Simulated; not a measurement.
# Geometry relaxation, with input and output: K$_{2}$SrCl$_{4}$ (part 1 of 2)

The run: geometry relaxation of K$_{2}$SrCl$_{4}$ (7 atoms in the cell). Method and program: DFT PBE, scalar-relativistic, plane waves, PAW, no spin polarisation.

The structure was made by swapping elements on the sites of another compound; it need not be a known phase. It belongs to a series of runs on one base structure; here: K2PdBr4 type (P4/mmm, No. 123).

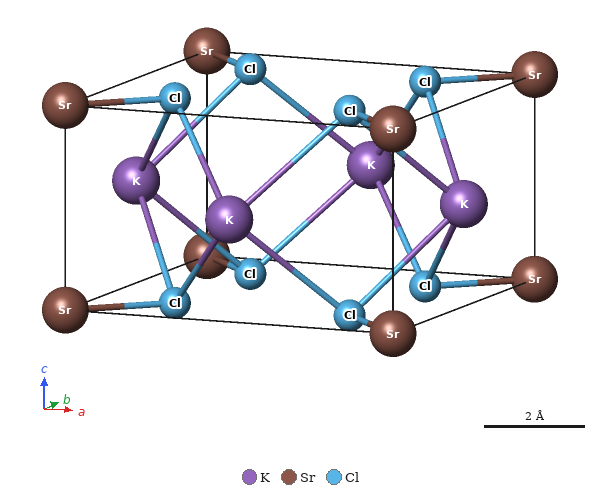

The input geometry (ball-and-stick view of the cell of the calculation, seen slightly off an axis). An atom can appear more than once, as a periodic image.

The input
```yaml
crystal:
  lattice:
    - [7.1980456825, 0.0, 0.0]
    - [0.0, 7.1980456825, 0.0]
    - [0.0, 0.0, 4.1863110873]
  atoms:
    - { symbol: K, position: [0.5, 0.0, 0.5] }
    - { symbol: K, position: [0.0, 0.5, 0.5] }
    - { symbol: Sr, position: [0.0, 0.0, 0.0] }
    - { symbol: Cl, position: [0.23323, 0.23323, 0.0] }
    - { symbol: Cl, position: [0.76677, 0.23323, 0.0] }
    - { symbol: Cl, position: [0.76677, 0.76677, 0.0] }
    - { symbol: Cl, position: [0.23323, 0.76677, 0.0] }
basis:
  ecutwfc: 420
kpoints:
  mp_grid: { grid: [4, 4, 4] }
hamiltonian:
  xc: pbe
scf:
  occupations: { method: gaussian, width: 0.1 }
  lower_state_search: "off"
output:
  forces: true
  stress: true
  eigenvalues: true
relax:
  adjacent_minimum: "off"
  f_tol: 0.04
  max_steps: 70
  cell: { stress_tol: 0.4 }
```

Hardware: 1 thread of Arm Neoverse V1, 24 GiB of memory available, shared host.

Launched with:
```bash
dft run input.yaml --threads 1 --pin off --max-ram 2560MiB --backend cpu --events-out ev --progress --plain --runs-dir out
```

What the program printed
```
Engine: dft, aarch64-unknown-linux-gnu
Pseudopotentials: kind: paw
Pseudopotential: K, paw, valence charge 9, recommended cutoff 420 eV (normal), K.paw
Pseudopotential: Sr, paw, valence charge 10, recommended cutoff 420 eV (normal), Sr.paw
Pseudopotential: Cl, paw, valence charge 7, recommended cutoff 420 eV (normal), Cl.paw
Functional definition: PBE
  parameter kappa = 0.804
  parameter beta = 0.06672455060314922
  exchange = pbe_x(kappa = kappa, mu = beta*pi^2/3)
  correlation = pbe_c(beta = beta)
Crystal: 7 atoms, lattice volume = 216.901 Å³
Basis set: ecut = 420 eV, 4189 PW (Γ), exchange–correlation on 100×100×60 points (8 copies of the dense FFT grid, shifted against one another)
Bands: 35, of which v1, the nominal top of the filled ones, is band 28 counted from 1 (27 counted from 0)
Symmetry: 16 space group operations
Space group: P4/mmm (ITA 123), of the structure as read, at distance tolerance 6.0e-5 Å
k-points: 18 of 64
Non-local potential: K, projectors of the file, l = 0: 3, l = 1: 2, l = 2: 2
Non-local potential: Sr, projectors of the file, l = 0: 3, l = 1: 2, l = 2: 2
Non-local potential: Cl, projectors of the file, l = 0: 2, l = 1: 2, l = 2: 2
PAW form: soft (Blöchl's): semilocal exchange-correlation on the pseudo side does not see the compensation charge
PAW one-centre angular grid: K, 110 points (default); XC on 64 Gauss nodes
PAW one-centre angular grid: Sr, 110 points (default); XC on 64 Gauss nodes
PAW one-centre angular grid: Cl, 110 points (default); XC on 64 Gauss nodes
Initial density: superposition of atomic densities (neutral atoms: chi_scale 0, normalization atom), corrected by the library's trained network
Initial wavefunctions: pseudopotential atomic-orbital guess
Functional: x = pbe(κ = 0.804, μ = 0.2195149727645171), c = pbe(β = 0.06672455060314922)
SCF iter   1: F=—  HF=-10948.656665 eV  |F-HF|=—  |Δ(HF+E_count)|=         —  Δρ=1.20e-3  dr2=8.27e-3  ethr=1.77e-3  ⟨swp⟩=10.6  Hψ=3848  notcnv=0  defer=4
preconditioner: auto → Resta (q_TF=auto, 2.177 Å⁻¹)  ε∞=2.7  [insulator: Δε(μ)=2.720 eV  Ē_g=13.751 eV  σ=0.100 eV  W_gap=1.00  n_scr=38 (ndim 8)  ℏωp=17.8 eV  f_vac=0.143  D(μ)=0.00/eV (n_scr^D=0)  ε∞_Penn≈2.7]
SCF iter   2: F=—  HF=-10948.654772 eV  |F-HF|=—  |Δ(HF+E_count)|=   1.89e-3  Δρ=7.71e-4  dr2=2.65e-3  ethr=1.48e-5  ⟨swp⟩=2.1  Hψ=1249  notcnv=0  defer=7
SCF iter   3: F=—  HF=-10948.655429 eV  |F-HF|=—  |Δ(HF+E_count)|=   6.57e-4  Δρ=3.32e-4  dr2=8.06e-4  ethr=4.73e-6  ⟨swp⟩=2.0  Hψ=1138  notcnv=0  defer=7
SCF iter   4: F=—  HF=-10948.655476 eV  |F-HF|=—  |Δ(HF+E_count)|=   4.68e-5  Δρ=1.17e-4  dr2=6.84e-5  ethr=1.44e-6  ⟨swp⟩=2.0  Hψ=836  notcnv=0  defer=7
SCF iter   5: F=—  HF=-10948.655256 eV  |F-HF|=—  |Δ(HF+E_count)|=   2.20e-4  Δρ=1.79e-5  dr2=7.87e-7  ethr=1.22e-7  ⟨swp⟩=2.3  Hψ=1057  notcnv=0  defer=7
SCF iter   6: F=—  HF=-10948.655257 eV  |F-HF|=—  |Δ(HF+E_count)|=   1.00e-6  Δρ=5.11e-6  dr2=1.47e-7  ethr=1.79e-10  ⟨swp⟩=12.8  Hψ=3502  notcnv=0
SCF iter   7: F=-10948.655257 eV  HF=-10948.655257 eV  |F-HF|=7.97e-9  |Δ(HF+E_count)|=   3.02e-8  Δρ=1.37e-6  dr2=1.19e-8  ethr=1.79e-10  ⟨swp⟩=6.1  Hψ=2738  notcnv=0
SCF 1 converged in 7 iterations: F = -10948.655257 eV  dr2 = 1.19e-8
  greatest PAW one-centre occupation: 0.987 electrons in one spin orbital (limit 2), on the K atom at site 1 (counted from 0), in its partial waves of l = 0
relax step   1: F+E_penalty+E_count = -10948.65525691 eV  Δ(F+E_penalty+E_count) = +0.000e0 eV  max|allowed force component| = 3.081e0 eV/Å  Δτ_max = 0.0000 Å  P = +11.312 GPa  Ω = 216.901 Å³  (7 SCF iters, dr2 threshold 1.00e-7 eV, accepted)
Crystal: 7 atoms, lattice volume = 228.842 Å³
Basis set: ecut = 420 eV, 4477 PW (Γ), exchange–correlation on 100×100×60 points (8 copies of the dense FFT grid, shifted against one another)
Initial density: handed on by an earlier stage of this run
Initial wavefunctions: those handed on with the density
iter 1 solved again at ethr=2.91e-4 eV; its pass at ethr=3.10e-3 eV (dr2=1.63e-1 eV) is discarded
SCF iter   1: F=—  HF=-10951.211975 eV  |F-HF|=—  |Δ(HF+E_count)|=         —  Δρ=6.90e-3  dr2=1.63e-1  ethr=2.91e-4  ⟨swp⟩=1.6  Hψ=3939  notcnv=0
preconditioner: auto → Resta (q_TF=auto, 2.158 Å⁻¹)  ε∞=2.7  [insulator: Δε(μ)=2.922 eV  Ē_g=13.485 eV  σ=0.100 eV  W_gap=1.00  n_scr=38 (ndim 8)  ℏωp=17.4 eV  f_vac=0.144  D(μ)=0.00/eV (n_scr^D=0)  ε∞_Penn≈2.7]
SCF iter   2: F=—  HF=-10951.154407 eV  |F-HF|=—  |Δ(HF+E_count)|=   5.76e-2  Δρ=3.16e-3  dr2=4.00e-2  ethr=2.91e-4  ⟨swp⟩=3.5  Hψ=1085  notcnv=0
SCF iter   3: F=—  HF=-10951.137570 eV  |F-HF|=—  |Δ(HF+E_count)|=   1.68e-2  Δρ=5.80e-4  dr2=1.14e-3  ethr=7.14e-5  ⟨swp⟩=3.1  Hψ=1255  notcnv=0
SCF iter   4: F=—  HF=-10951.137574 eV  |F-HF|=—  |Δ(HF+E_count)|=   3.43e-6  Δρ=1.59e-4  dr2=1.22e-4  ethr=2.03e-6  ⟨swp⟩=2.0  Hψ=1065  notcnv=0
SCF iter   5: F=—  HF=-10951.137263 eV  |F-HF|=—  |Δ(HF+E_count)|=   3.10e-4  Δρ=4.54e-5  dr2=7.46e-6  ethr=2.17e-7  ⟨swp⟩=2.0  Hψ=864  notcnv=0
SCF iter   6: F=—  HF=-10951.137270 eV  |F-HF|=—  |Δ(HF+E_count)|=   6.22e-6  Δρ=1.33e-5  dr2=9.18e-7  ethr=1.25e-9  ⟨swp⟩=12.2  Hψ=3557  notcnv=0
SCF iter   7: F=-10951.137270 eV  HF=-10951.137270 eV  |F-HF|=3.90e-9  |Δ(HF+E_count)|=   7.58e-8  Δρ=4.09e-6  dr2=5.94e-8  ethr=1.25e-9  ⟨swp⟩=7.0  Hψ=2617  notcnv=0
the search or the solves at the SCF's close seem to have found levels that the self-consistency loop had missed (the run counts 3). By its estimate they hold under 1e-12 electrons; where the run keeps them, the occupations were computed again with them
SCF 2 converged in 7 iterations: F = -10951.137270 eV  dr2 = 5.94e-8
  greatest PAW one-centre occupation: 0.987 electrons in one spin orbital (limit 2), on the K atom at site 0 (counted from 0), in its partial waves of l = 0
relax step   2: F+E_penalty+E_count = -10951.13726959 eV  Δ(F+E_penalty+E_count) = -2.482e0 eV  max|allowed force component| = 4.054e-1 eV/Å  Δτ_max = 0.1932 Å  P = +2.790 GPa  Ω = 228.842 Å³  energy of the carried Pulay correction = -2.376e-4 eV  (7 SCF iters, dr2 threshold 7.00e-7 eV, accepted)
Crystal: 7 atoms, lattice volume = 250.095 Å³
Basis set: ecut = 420 eV, 4865 PW (Γ), exchange–correlation on 100×100×60 points (8 copies of the dense FFT grid, shifted against one another)
iter 1 solved again at ethr=4.52e-4 eV; its pass at ethr=3.10e-3 eV (dr2=2.53e-1 eV) is discarded
SCF iter   1: F=—  HF=-10951.458360 eV  |F-HF|=—  |Δ(HF+E_count)|=         —  Δρ=5.48e-3  dr2=2.53e-1  ethr=4.52e-4  ⟨swp⟩=1.2  Hψ=3713  notcnv=0
preconditioner: auto → Resta (q_TF=auto, 2.126 Å⁻¹)  ε∞=2.6  [insulator: Δε(μ)=3.151 eV  Ē_g=13.332 eV  σ=0.100 eV  W_gap=1.00  n_scr=38 (ndim 8)  ℏωp=16.6 eV  f_vac=0.169  D(μ)=0.00/eV (n_scr^D=0)  ε∞_Penn≈2.6  vacuum switching on, ρ_ref=1.3e-2 e/Å³]
SCF iter   2: F=—  HF=-10951.385810 eV  |F-HF|=—  |Δ(HF+E_count)|=   7.25e-2  Δρ=1.55e-3  dr2=1.38e-2  ethr=4.52e-4  ⟨swp⟩=3.0  Hψ=1057  notcnv=0
SCF iter   3: F=—  HF=-10951.382244 eV  |F-HF|=—  |Δ(HF+E_count)|=   3.57e-3  Δρ=7.40e-4  dr2=2.24e-3  ethr=2.46e-5  ⟨swp⟩=2.0  Hψ=837  notcnv=0
SCF iter   4: F=—  HF=-10951.381940 eV  |F-HF|=—  |Δ(HF+E_count)|=   3.05e-4  Δρ=1.26e-4  dr2=8.32e-5  ethr=4.01e-6  ⟨swp⟩=2.4  Hψ=990  notcnv=0
SCF iter   5: F=—  HF=-10951.381663 eV  |F-HF|=—  |Δ(HF+E_count)|=   2.77e-4  Δρ=3.15e-5  dr2=2.23e-6  ethr=1.49e-7  ⟨swp⟩=2.1  Hψ=982  notcnv=0
SCF iter   6: F=-10951.381664 eV  HF=-10951.381664 eV  |F-HF|=2.00e-8  |Δ(HF+E_count)|=   1.05e-6  Δρ=6.33e-6  dr2=1.70e-7  ethr=1.25e-9  ⟨swp⟩=10.2  Hψ=3219  notcnv=0
SCF 3 converged in 6 iterations: F = -10951.381664 eV  dr2 = 1.70e-7
relax step   3: F+E_penalty+E_count = -10951.38166405 eV  Δ(F+E_penalty+E_count) = -2.444e-1 eV  max|allowed force component| = 1.651e-1 eV/Å  Δτ_max = 0.0610 Å  P = +0.864 GPa  Ω = 250.095 Å³  energy of the carried Pulay correction = -6.306e-4 eV  (6 SCF iters, dr2 threshold 7.00e-7 eV, accepted)
Crystal: 7 atoms, lattice volume = 258.041 Å³
Basis set: ecut = 420 eV, 4973 PW (Γ), exchange–correlation on 100×100×60 points (8 copies of the dense FFT grid, shifted against one another)
iter 1 solved again at ethr=4.02e-5 eV; its pass at ethr=3.10e-3 eV (dr2=2.25e-2 eV) is discarded
SCF iter   1: F=—  HF=-10951.417603 eV  |F-HF|=—  |Δ(HF+E_count)|=         —  Δρ=1.51e-3  dr2=2.32e-2  ethr=4.02e-5  ⟨swp⟩=1.2  Hψ=3208  notcnv=0
preconditioner: auto → Resta (q_TF=auto, 2.115 Å⁻¹)  ε∞=2.5  [insulator: Δε(μ)=3.011 eV  Ē_g=13.247 eV  σ=0.100 eV  W_gap=1.00  n_scr=38 (ndim 8)  ℏωp=16.3 eV  f_vac=0.167  D(μ)=0.00/eV (n_scr^D=0)  ε∞_Penn≈2.5]
SCF iter   2: F=—  HF=-10951.410995 eV  |F-HF|=—  |Δ(HF+E_count)|=   6.61e-3  Δρ=4.85e-4  dr2=1.75e-3  ethr=4.02e-5  ⟨swp⟩=2.0  Hψ=841  notcnv=0
SCF iter   3: F=—  HF=-10951.410482 eV  |F-HF|=—  |Δ(HF+E_count)|=   5.13e-4  Δρ=2.37e-4  dr2=2.88e-4  ethr=3.12e-6  ⟨swp⟩=2.0  Hψ=827  notcnv=0
SCF iter   4: F=—  HF=-10951.410229 eV  |F-HF|=—  |Δ(HF+E_count)|=   2.54e-4  Δρ=4.60e-5  dr2=1.56e-5  ethr=5.14e-7  ⟨swp⟩=2.1  Hψ=1023  notcnv=0
SCF iter   5: F=-10951.410228 eV  HF=-10951.410228 eV  |F-HF|=2.55e-7  |Δ(HF+E_count)|=   6.97e-7  Δρ=1.20e-5  dr2=6.20e-7  ethr=1.25e-9  ⟨swp⟩=8.3  Hψ=3801  notcnv=0
SCF 4 converged in 5 iterations: F = -10951.410228 eV  dr2 = 6.20e-7
relax step   4: F+E_penalty+E_count = -10951.41022760 eV  Δ(F+E_penalty+E_count) = -2.856e-2 eV  max|allowed force component| = 3.433e-2 eV/Å  Δτ_max = 0.0067 Å  P = +0.207 GPa  Ω = 258.041 Å³  energy of the carried Pulay correction = -7.685e-4 eV  (5 SCF iters, dr2 threshold 7.00e-7 eV, accepted)
Basis set: ecut = 420 eV, 4973 PW (Γ), exchange–correlation on 108×108×60 points (8 copies of the dense FFT grid, shifted against one another)
Initial wavefunctions: pseudopotential atomic-orbital guess (no wavefunctions were taken with the density)
iter 1 solved again at ethr=9.57e-7 eV; its pass at ethr=3.10e-3 eV (dr2=5.36e-4 eV) is discarded
SCF iter   1: F=—  HF=-10951.412044 eV  |F-HF|=—  |Δ(HF+E_count)|=         —  Δρ=1.43e-4  dr2=6.50e-6  ethr=9.57e-7  ⟨swp⟩=3.1  Hψ=5482  notcnv=0
preconditioner: auto → Resta (q_TF=auto, 2.115 Å⁻¹)  ε∞=2.5  [insulator: Δε(μ)=2.914 eV  Ē_g=13.226 eV  σ=0.100 eV  W_gap=1.00  n_scr=38 (ndim 8)  ℏωp=16.3 eV  f_vac=0.161  D(μ)=0.00/eV (n_scr^D=0)  ε∞_Penn≈2.5]
SCF iter   2: F=—  HF=-10951.412246 eV  |F-HF|=—  |Δ(HF+E_count)|=   2.02e-4  Δρ=7.48e-5  dr2=1.81e-6  ethr=1.16e-8  ⟨swp⟩=2.0  Hψ=1109  notcnv=0
SCF iter   3: F=—  HF=-10951.412640 eV  |F-HF|=—  |Δ(HF+E_count)|=   3.94e-4  Δρ=3.68e-6  dr2=5.28e-8  ethr=3.24e-9  ⟨swp⟩=2.0  Hψ=1026  notcnv=0
SCF iter   4: F=—  HF=-10951.412640 eV  |F-HF|=—  |Δ(HF+E_count)|=   2.05e-9  Δρ=1.32e-6  dr2=7.76e-9  ethr=9.43e-11  ⟨swp⟩=2.1  Hψ=950  notcnv=0
SCF iter   5: F=-10951.412640 eV  HF=-10951.412640 eV  |F-HF|=4.78e-10  |Δ(HF+E_count)|=   1.41e-8  Δρ=3.46e-7  dr2=7.43e-10  ethr=8.00e-12  ⟨swp⟩=8.6  Hψ=2849  notcnv=0
SCF 5 converged in 5 iterations: F = -10951.412640 eV  dr2 = 7.43e-10
relax step   5: F+E_penalty+E_count = -10951.41264017 eV  Δ(F+E_penalty+E_count) = -2.413e-3 eV  max|allowed force component| = 3.404e-2 eV/Å  Δτ_max = 0.0000 Å  P = +0.223 GPa  Ω = 258.041 Å³  stress off target by 2.85e-1 GPa  SCF on the basis re-selected at this cell (its energy is not comparable with the rows above)  (5 SCF iters)
```

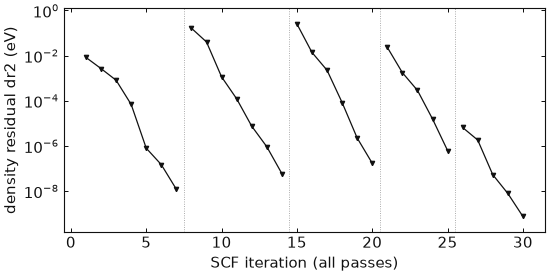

Convergence of the self-consistent field: density residual dr2 against the SCF iteration. The dotted lines part the SCF passes of the relaxation: geometry steps, rejected trials and re-solves on a re-selected basis. The 5 passes take 5 to 7 iterations each, 30 in all.

Timing: the PBE cell relaxation behind this (7 atoms in its input) needed 47 s (wall time) on one thread of Arm Neoverse V1. The machine was shared, and the program was a development build.
